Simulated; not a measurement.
# Band gap in an electric field: BiBr₃ bilayer, AA

Runs of a BiBr₃ bilayer, AA, by PBE; each point is a run of its own. Spin–orbit coupling is left out, which changes the bands of Bi strongly.

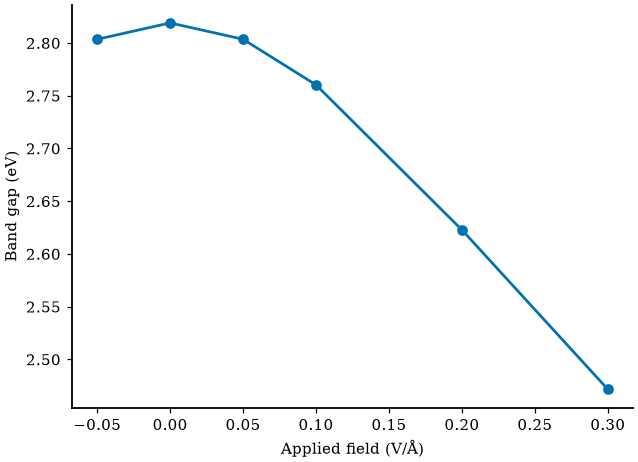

Without a field the gap is 2.82 eV; at 0.3 V/Å it is 2.47 eV.

Values given without a source come from calculations.

Measured cost of this study's runs, whether or not they are used above (PBE-D3(BJ), BiBr3, 16 atoms, k-mesh 12×12×1, cutoff 420 eV), all on 4 threads of Arm Neoverse V1, shared host:

| run | runs | wall time |
| --- | --- | --- |
| SCF, bands and DOS | 2 | 3.7 to 3.9 min each |
| SCF and bands | 4 | 3.4 min each |
